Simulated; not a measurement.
# Single-point calculation, with input and output: Si

The run: single-point calculation of Si (2 atoms in the cell). Method and program: DFT, PBE, plane waves, PAW, no spin polarisation.

The structure was built on a prototype by a generator. The geometry comes from this level: r2SCAN. It belongs to a series of runs on one base structure; here: scf.occupations = fixed. Figures and captions count atoms from 1; the log counts them from 0 in places.

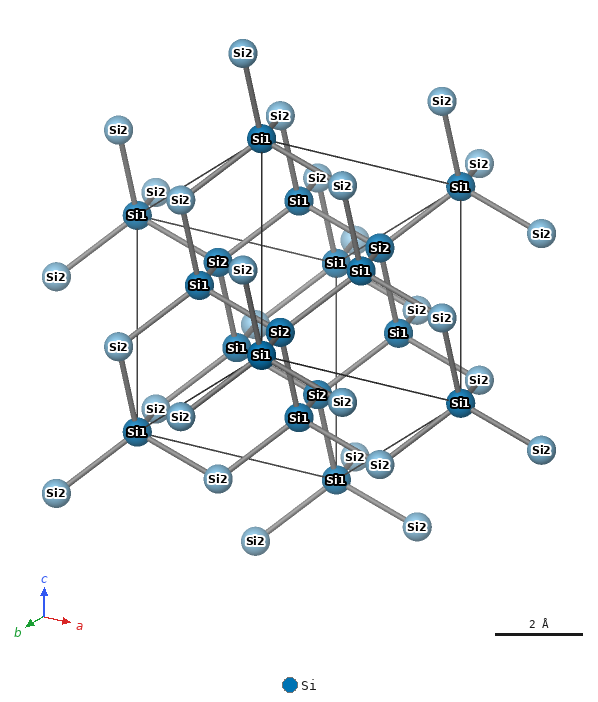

*The structure as given in the input (ball-and-stick view of the cell 4 times as large as that of the calculation, set on its symmetry axes, seen at an oblique angle; neighbours outside the cell are drawn fainter; atoms are numbered from 1 in the order of the input).*

## The input
```yaml
crystal:
  lattice:
    - [0.0, 2.7221188962, 2.7221188962]
    - [2.7221188962, 0.0, 2.7221188962]
    - [2.7221188962, 2.7221188962, 0.0]
  atoms:
    - { symbol: Si, position: [0.0, 0.0, 0.0] }
    - { symbol: Si, position: [0.25, 0.25, 0.25] }
kpoints:
  mp_grid: { grid: [6, 6, 6] }
hamiltonian:
  xc: pbe
scf:
  occupations: { method: fixed }
  n_extra_bands: 4
output:
  forces: true
  stress: true
  eigenvalues: true
```

Run as:
```bash
dft run input.yaml --threads 4 --pin off --max-ram 3686MiB --backend cpu --events-out ev --progress --plain --runs-dir out
```

## Log
```
scf.n_extra_bands = 4 over 4 filled bands (N_el = 8.0): the run solves 8 bands
Engine: dft, aarch64-unknown-linux-gnu
Pseudopotentials: kind: paw
Pseudopotential: Si, paw, valence charge 4, recommended cutoff 420 eV (normal), Si.paw
Functional definition: PBE
  parameter kappa = 0.804
  parameter beta = 0.06672455060314922
  exchange = pbe_x(kappa = kappa, mu = beta*pi^2/3)
  correlation = pbe_c(beta = beta)
Crystal: 2 atoms, lattice volume = 40.341 Å³
Basis set: ecut = 420 eV, 749 PW (Γ), exchange–correlation on 54×54×54 points (8 copies of the dense FFT grid, shifted against one another)
Bands: 8, of which v1, the nominal top of the filled ones, is band 4 counted from 1 (3 counted from 0)
Symmetry: 48 space group operations
Space group: Fd-3m (ITA 227), of the structure as read, at distance tolerance 3.4e-5 Å
k-points: 16 of 216
Non-local potential: Si, projectors of the file, l = 0: 2, l = 1: 2, l = 2: 2
PAW form: soft (Blöchl's): semilocal exchange-correlation on the pseudo side does not see the compensation charge
PAW one-centre angular grid: Si, 110 points (default); XC on 64 Gauss nodes
Initial density: superposition of atomic densities (neutral atoms: chi_scale 0, normalization atom), corrected by the library's trained network
Initial wavefunctions: pseudopotential atomic-orbital guess
Functional: x = pbe(κ = 0.804, μ = 0.2195149727645171), c = pbe(β = 0.06672455060314922)
SCF iter   1: F=—  HF=-1271.593796 eV  |F-HF|=—  |Δ(HF+E_count)|=         —  Δρ=9.01e-4  dr2=1.64e-4  ethr=1.77e-3  ⟨swp⟩=4.2  Hψ=929  notcnv=0  defer=24
preconditioner: auto → none  [insulator: Δε(μ)=0.723 eV  Ē_g=9.444 eV  n_scr=8 (ndim 8)  ℏωp=16.5 eV  f_vac=0.000  ε∞_Penn≈4.1]
SCF iter   2: F=—  HF=-1271.594116 eV  |F-HF|=—  |Δ(HF+E_count)|=   3.20e-4  Δρ=3.98e-4  dr2=3.17e-5  ethr=2.05e-6  ⟨swp⟩=2.2  Hψ=349  notcnv=0  defer=28
SCF iter   3: F=—  HF=-1271.594157 eV  |F-HF|=—  |Δ(HF+E_count)|=   4.12e-5  Δρ=7.72e-5  dr2=1.73e-6  ethr=3.96e-7  ⟨swp⟩=2.2  Hψ=196  notcnv=0  defer=24
SCF iter   4: F=—  HF=-1271.594158 eV  |F-HF|=—  |Δ(HF+E_count)|=   4.41e-7  Δρ=3.25e-5  dr2=3.14e-7  ethr=2.16e-8  ⟨swp⟩=1.0  Hψ=128  notcnv=0  defer=24
iter 5 did not close the SCF: its close was put off for the readings that it lacked (scf_convergence_deferred on its scf_iter line)
SCF iter   5: F=-1271.594158 eV  HF=-1271.594158 eV  |F-HF|=7.52e-10  |Δ(HF+E_count)|=   9.33e-8  Δρ=1.16e-6  dr2=2.47e-10  ethr=3.92e-9  ⟨swp⟩=2.4  Hψ=196  notcnv=0  defer=25
SCF iter   6: F=-1271.594158 eV  HF=-1271.594158 eV  |F-HF|=1.36e-12  |Δ(HF+E_count)|=  9.80e-10  Δρ=7.35e-8  dr2=1.08e-12  ethr=3.08e-12  ⟨swp⟩=4.2  Hψ=803  notcnv=0
SCF 1 converged in 6 iterations: F = -1271.594158 eV  dr2 = 1.08e-12
  greatest PAW one-centre occupation: 0.632 electrons in one spin orbital (limit 2), on the Si atom at site 1 (counted from 0), in its partial waves of l = 0
SCF converged after 6 iterations
Free energy (F): -1271.594158 eV
Harris-Foulkes:  -1271.594158 eV  (|F-HF|=1.36e-12)
Internal energy: -1271.594158 eV  (E = F + TS)
E sigma→0 (E₀):  -1271.594158 eV
Fermi energy:    6.159328 eV
--- Per-component energies (eV) ---
  E_band       = 8.949178
  E_kinetic    = 80.705318
  E_local      = -55.363520  (includes V_loc(G=0)·N_el)
  E_nonlocal   = 51.904661
  E_hartree    = 15.064089
  E_xc         = -110.333262
  E_vxc        = -93.434436  (∫ρ·V_xc dr)
  E_paw        = -1025.607916  (= ΣΔE_a)
  E_vpaw       = -4.991034  (= ΣTr[D̂ρ^β])
  E_aug_tail   = 0.000012  (compensation charges beyond the density's cutoff)
  E_ewald      = -227.963539
  E_smearing   = -0.000000  (= −TS)
  E_closure    = 0.000000  (closes the sum)
  Σ components = -1271.594158   (vs F -1271.594158, Δ=0.00e0)
--- Forces (eV/Å), atoms counted from 1 ---
  atom   1  Si     0.00000000     0.00000000     0.00000000
  atom   2  Si     0.00000000    -0.00000000     0.00000000
  max |Σ_I F_I| component: 9.25e-17 eV/Å
--- Stress (GPa, compression-positive) ---
        1.377522      -0.000000       0.000000
       -0.000000       1.377522       0.000000
       -0.000000      -0.000000       1.377522
  P = ⅓ Tr σ = 1.3775 GPa (13.775 kbar)
--- Band table (eV; the first three rows and the last of 16) ---
  k-point 0: bands = ["-5.7525", "6.1593", "6.1593", "6.1593", "8.7138", "8.7138", "8.7138", "9.4381"]
  k-point 1: bands = ["-5.3936", "3.7834", "5.7116", "5.7116", "8.4823", "9.3574", "9.3574", "11.5464"]
  k-point 2: bands = ["-4.3851", "0.8464", "5.1640", "5.1640", "7.8928", "9.6592", "9.6592", "13.9920"]
  k-point 15: bands = ["-1.5171", "-1.5171", "2.5429", "2.5429", "8.9050", "8.9050", "12.8904", "12.8904"]
```

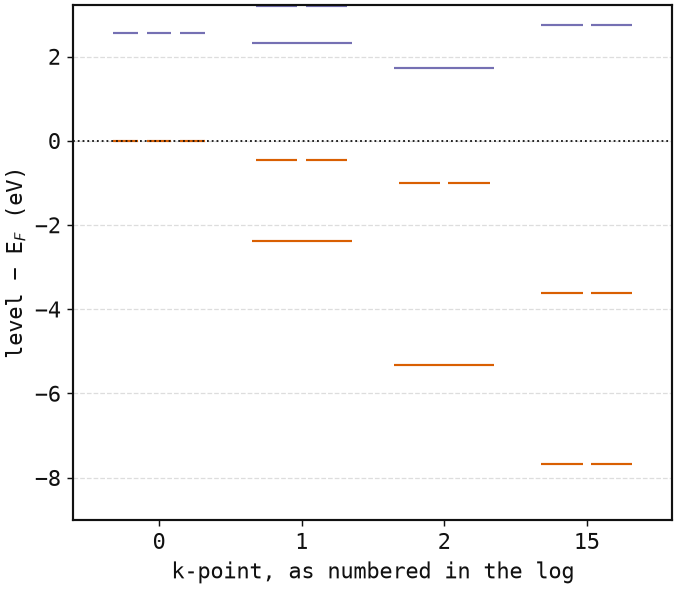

*Kohn–Sham levels near the Fermi level (dotted) at the few k-points that the log prints; levels within 0.02 eV of each other stand side by side.*

Among these points the highest filled and lowest empty levels are 1.73 eV apart; the gap on the full mesh, 0.72 eV, has an edge at a point that isn't printed.

## Key numbers

| quantity | value |
| --- | --- |
| outcome | converged |
| space group (tolerance 0.01 Å) | Fd-3m (227) |
| electrons treated | 8 |
| free energy | −1271.5942 eV |
| Fermi energy | 6.159 eV |
| gap on the k-point mesh | 0.72 eV |
| pressure | 1.38 GPa |
| largest force (length of the vector) | under 0.001 eV/Å |
| hardware | 4 threads of Arm Neoverse N1, 98 GiB of memory available, shared host |
| wall time | 0.52 s (CPU time 1.1 s) |
| peak memory | 0.26 GiB |

## Notes

Settings chosen away from the usual ones: scf.occupations = fixed.
